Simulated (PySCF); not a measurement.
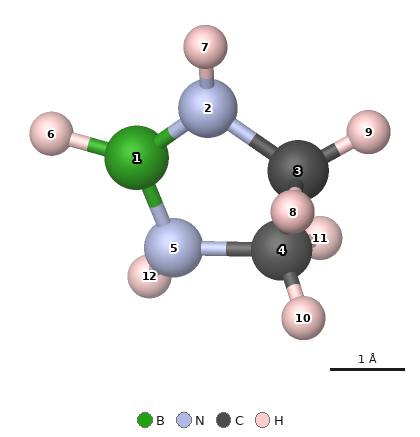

*The structure as given in the input (ball-and-stick view, seen at a tilt; atoms are numbered from 1 in the order of the input).*

Bond lengths as drawn: B–H 1.22 Å, B–N 1.37 to 1.44 Å, C–C 1.54 Å, C–H 1.08 to 1.16 Å, C–N 1.49 to 1.50 Å and H–N 1.03 to 1.07 Å.

**C$_{2}$H$_{7}$BN$_{2}$: excited-state calculation**

- system: C$_{2}$H$_{7}$BN$_{2}$, SMILES B1NCCN1
- method: TDDFT PBE0/def2-SVPD, vertical, gas phase, core orbitals frozen in the response (PySCF 2.14.0)

The geometry comes from this level: GFN2-xTB, MD frame at 250 fs, 300 K. It belongs to a series of runs on one base structure; here: MD frame at 250 fs, 300 K.

## Output
```
coarse grid: 9728 points
cycle   1  E = -214.3667277237  dE =  4.641e-01  |g| = 4.036e-01  |ddm| = 4.653e+00
cycle   2  E = -214.3440890036  dE =  2.264e-02  |g| = 5.267e-01  |ddm| = 1.516e+00
cycle   3  E = -214.4088850955  dE = -6.480e-02  |g| = 5.331e-02  |ddm| = 7.516e-01
cycle   4  E = -214.4094446572  dE = -5.596e-04  |g| = 1.971e-02  |ddm| = 9.840e-02
cycle   5  E = -214.4095341416  dE = -8.948e-05  |g| = 5.409e-03  |ddm| = 3.684e-02
cycle   6  E = -214.4095394626  dE = -5.321e-06  |g| = 2.396e-03  |ddm| = 1.461e-02
final grid: 93216 points
cycle   7  E = -214.4337531862  dE = -2.279e-05  |g| = 8.014e-03  |ddm| = 8.938e-02
cycle   8  E = -214.4337400496  dE =  1.314e-05  |g| = 1.108e-02  |ddm| = 2.058e-02
cycle   9  E = -214.4337688588  dE = -2.881e-05  |g| = 7.839e-04  |ddm| = 1.189e-02
cycle  10  E = -214.4337689828  dE = -1.240e-07  |g| = 2.838e-04  |ddm| = 1.232e-03
cycle  11  E = -214.4337690007  dE = -1.787e-08  |g| = 5.130e-05  |ddm| = 4.658e-04
cycle  12  E = -214.4337690011  dE = -3.811e-10  |g| = 3.032e-05  |ddm| = 9.664e-05
```

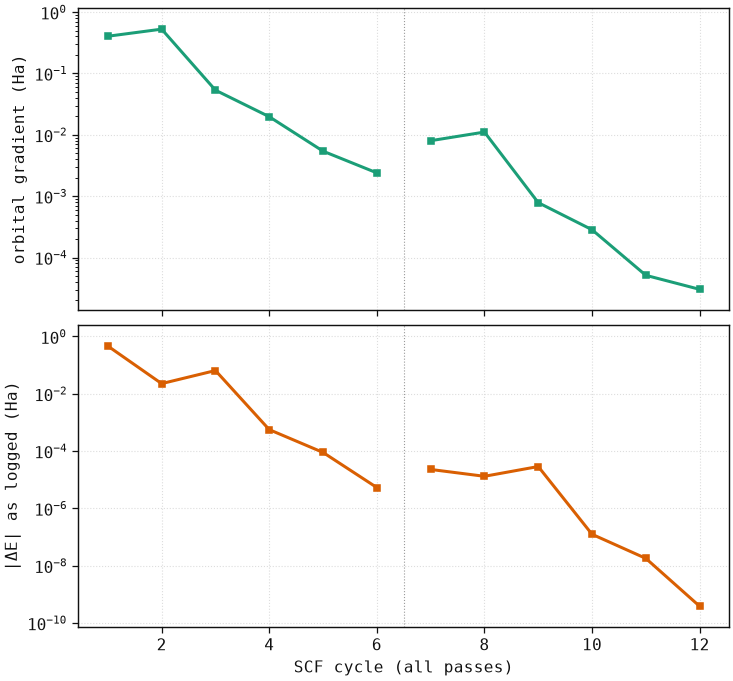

*Convergence of the self-consistent field: orbital gradient and size of the energy change against the SCF cycle. The dotted line marks the change from a coarse to the final integration grid.*

The first 6 cycles use a coarse grid, the final grid takes over at cycle 7, and the field converges after 12 cycles in all.

```
converged SCF energy = -214.4337690011

Static polarisability (au): isotropic 53.543, principal 43.516 56.852 60.260

Singlet excitations
state   eV       nm        f      main configurations
  1   5.5765    222.3   0.00066   H->L 0.98
  2   6.4022    193.7   0.00375   H->L+1 0.89
  3   6.6046    187.7   0.01214   H->L+2 0.88
  4   6.7809    182.8   0.05482   H->L+3 0.94
  5   7.2936    170.0   0.01798   H->L+4 0.86
```

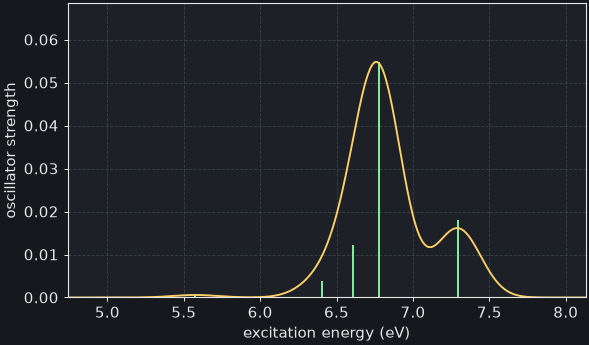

*Computed excitations as sticks (degenerate states added up, dark ones marked on the axis), with a Gaussian envelope of 0.35 eV full width at half maximum, scaled to the tallest.*

Of the 5 states the lowest lies at 5.58 eV (f = 0.001); the strongest line is at 6.78 eV, or 183 nm (f = 0.055).

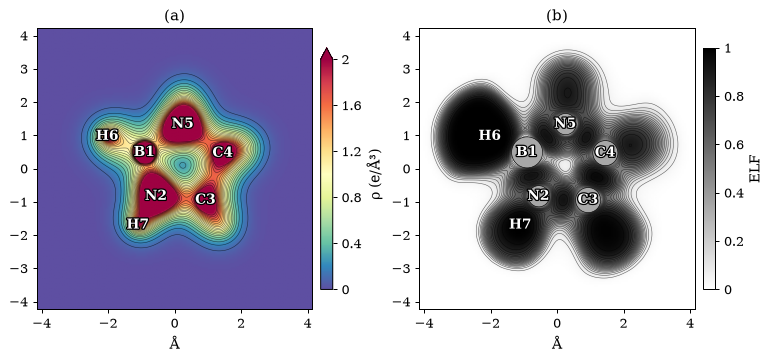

*(a) electron density; (b) electron localisation function on the plane of atoms N2, B1 and N5. Grey discs, where drawn, cover atomic cores.*

B–N (1.37 Å): ρ at the midpoint is about 2.1 e/Å³; the ELF peaks at about 0.95 between the atoms (a polar covalent bond). N–H (1.03 Å): ρ at the midpoint is about 2.7 e/Å³, with its minimum of 2.2 e/Å³ about 0.8 Å from N; the ELF climbs to about 1 towards the hydrogen, as it does in any bond to H (a covalent bond by its length).

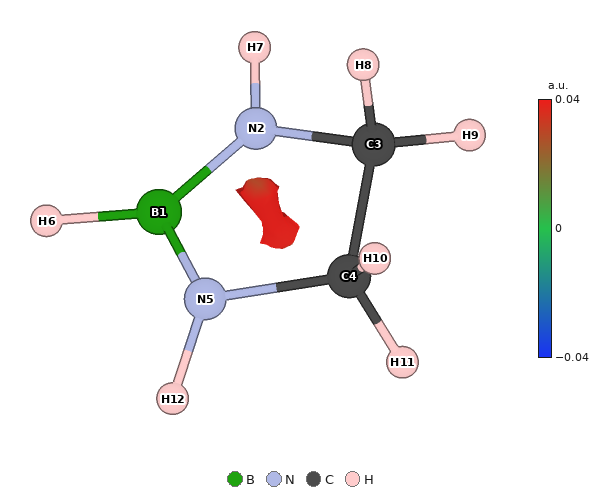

*Non-covalent interaction (NCI) plot: the surface where the reduced density gradient is 0.5, for densities under 0.05 a.u., coloured by sign(λ₂)ρ; seen at a tilt.*

This output came from the following input.

## Input file
```
{"job": {"kind": "uv", "xc": "PBE0", "basis": "def2-SVPD", "nstates": 5, "ntriplets": 0}, "charge": 0, "multiplicity": 1}
B     -1.172200     1.548200     0.038600
N      0.178000     1.354000    -0.021600
C      0.524300     0.069000     0.664500
C     -0.822300    -0.669100     0.763800
N     -1.841500     0.402300     0.586100
H     -1.815100     2.518100    -0.325700
H      0.960100     1.991100    -0.243600
H      0.794800     0.360800     1.758200
H      1.341900    -0.508600     0.223500
H     -0.848100    -1.069900     1.767200
H     -0.996900    -1.455600    -0.000300
H     -2.809900     0.084800     0.256000
```

The first line tells a small driver script what to run in PySCF; the rest is the geometry in Å.

Launched with:
```bash
OMP_NUM_THREADS=1 python <driver script> task.json out
```

## Results in brief

| quantity | value |
| --- | --- |
| outcome | converged |
| total energy | −214.433769 hartree |
| HOMO | −6.30 eV |
| LUMO | 0.52 eV |
| dipole moment | 1.69 D |
| mean polarisability | 53.54 a.u. |
| lowest excitation | 5.58 eV |
| hardware | 1 CPU thread, shared host |
| wall time | 29 s |
| peak memory | 0.66 GiB |

Hardware used: one thread of Intel Xeon at 2.5 GHz. The machine was shared with other jobs.
